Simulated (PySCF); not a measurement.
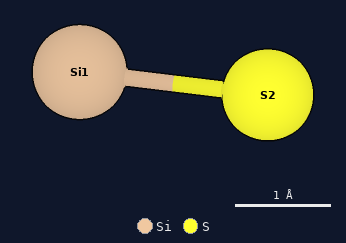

This is the input geometry for a relaxation of SiS. A ball-and-stick model, seen at a tilt.

The start comes from GFN2-xTB. Its atoms were then displaced at random by about 0.01 Å.

All numbers below come from PBE0-D3(BJ)/def2-SVP geometry optimisation, gas phase in PySCF 2.14.0, density-fitted response routines.

```xyz
2

Si    1.0217   -0.0284    0.0013
S    -1.0043   -0.0004   -0.0134
```

> Where does the relaxation end?

The largest moves after the best rigid fit, 0.043 Å, are those of Si1 and S2. By element the largest moves are Si 0.043 Å, S 0.043 Å. Among the contacts that change: Si1–S2 2.026 → 1.940 Å. After 4 geometry steps the energy has fallen by 2.48 kcal/mol.

The structure at the end:

```xyz
2

Si    0.9785   -0.0278    0.0009
S    -0.9610   -0.0010   -0.0131
```

Cost: the PBE0-D3(BJ)/def2-SVP geometry optimisation behind this (2 atoms in its input) took 1.9 s on one thread of Arm Neoverse V1, with a peak memory of 0.25 GiB. The host was shared with other jobs.
